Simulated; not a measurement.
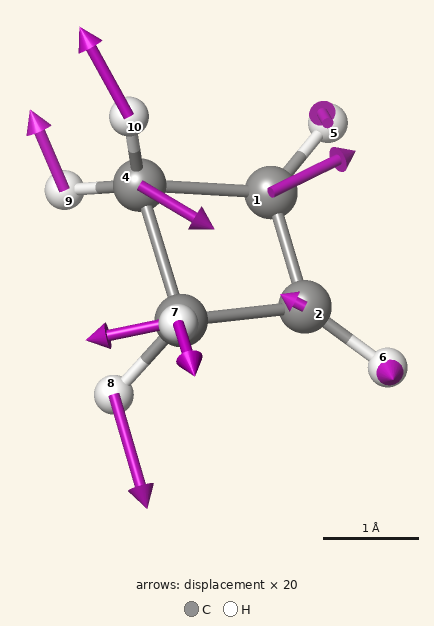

A relaxation of C₄H₆ (coarse preliminary run). The starting structure is drawn; purple arrows show the displacements, magnified 20 times. The two geometries are superimposed by the best rigid fit.

A ball-and-stick model, seen at a tilt.

The start comes from a force field.

Level of theory: RKS PBE-D4/def2-SVP.

Input
```yaml
crystal:
  periodic: [false, false, false]
  atoms:
    - {symbol: C, position_ang: [-0.300200, 0.974800, -0.376300]}
    - {symbol: C, position_ang: [-1.121600, 0.120600, 0.255200]}
    - {symbol: C, position_ang: [-0.029100, -0.878300, 0.390800]}
    - {symbol: C, position_ang: [0.959400, 0.158100, -0.337200]}
    - {symbol: H, position_ang: [-0.527700, 2.000600, -0.818700]}
    - {symbol: H, position_ang: [-2.159500, 0.124900, 0.562400]}
    - {symbol: H, position_ang: [-0.100200, -1.827000, -0.122200]}
    - {symbol: H, position_ang: [0.361000, -1.079300, 1.423500]}
    - {symbol: H, position_ang: [1.726100, 0.551400, 0.300200]}
    - {symbol: H, position_ang: [1.274900, -0.197100, -1.274700]}
basis:
  gaussian: {orbitals: def2-SVP}
hamiltonian: {xc: pbe, dispersion: d4}
relax: {f_tol: 0.03, max_steps: 200}
```

Q: What happened in the run?

A: The largest move after the best rigid fit is that of H8, 0.063 Å. Largest moves by element: H 0.063 Å, C 0.058 Å. Among the contacts that change: C4–H10 1.051 → 1.112 Å, C4–H9 1.072 → 1.112 Å, C1–H5 1.140 → 1.102 Å, C3–C4 1.607 → 1.569 Å. Among the angles between lasting bonds that change: H9–C4–H10 116.1° → 108.1°, C4–C3–H8 108.6° → 114.9°, C2–C1–C4 98.9° → 94.1°. Over 5 geometry steps the energy falls by 28.2 kJ/mol. Largest force component: 2.9 eV/Å at the start, 0.014 eV/Å at the end.

Timing: the run behind this (10 atoms in its input) took 9.1 s of wall time on 2 threads (processor not recorded). The program was a development build.
